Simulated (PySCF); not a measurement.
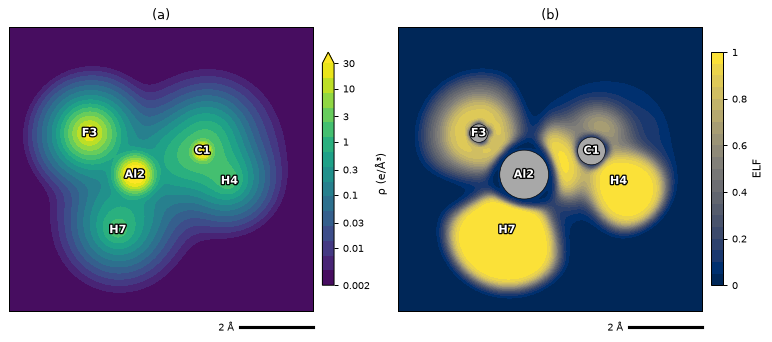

CH4AlF (SMILES [CH3][AlH][F]). (a) total electron density; (b) electron localisation function on the plane of atoms F3, Al2 and H7. Grey discs cover the atomic cores in the ELF map.

Geometry: PBE0-D3(BJ)/def2-SVP.

All numbers below come from PySCF 2.14.0, CAM-B3LYP/def2-SVPD, SCF density, gas phase.

```xyz
7

C    -0.8962   -0.1001    0.0548
Al    1.0217    0.1786   -0.0674
F     1.9979   -1.1485   -0.3449
H    -1.4481    0.8415    0.2004
H    -1.2843   -0.5834   -0.8574
H    -1.1438   -0.7719    0.8940
H     1.7877    1.5570    0.0701
```

What does the map show?

- Atoms in the plane: C, Al, F and H.
- Al–F (1.67 Å): ρ is about 0.78 e/Å³ halfway; the ELF peaks at about 0.85 in the valence shell of F, 0.5 Å from its nucleus, and is about 0.30 at the midpoint.
- C–Al (1.94 Å): the density is about 0.75 e/Å³ at the midpoint; the ELF peaks at about 0.95 between the atoms, as expected for a polar covalent bond.
- C–H (1.10 Å): the density is about 1.9 e/Å³ at the midpoint; the ELF climbs to about 1 towards the hydrogen, as it does in any bond to H; an ordinary covalent bond to hydrogen.
- Al–H (1.58 Å): ρ at the midpoint is about 0.55 e/Å³; the ELF climbs to about 1 towards the hydrogen.
- The ELF also peaks beside F3, away from the bonds: lone-pair regions.

Time and hardware: the TDDFT CAM-B3LYP/def2-SVPD run behind this (7 atoms in its input) took 19 s of wall time on one thread of Intel Xeon at 2.5 GHz, with a peak memory of 0.43 GiB. The host was shared with other jobs.
